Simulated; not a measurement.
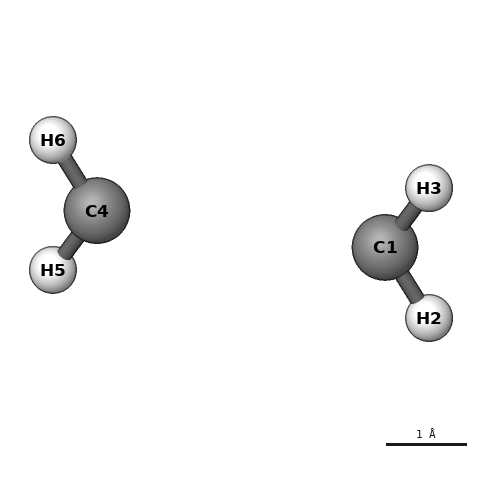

Simulated data, not a measurement (program: the program).

Geometry: a fixed input geometry, not necessarily a minimum.

Give the bond lengths.

| bond | length (Å) |
| --- | --- |
| C1–H2 | 1.085 |
| C1–H3 | 1.085 |
| C4–H5 | 1.085 |
| C4–H6 | 1.085 |
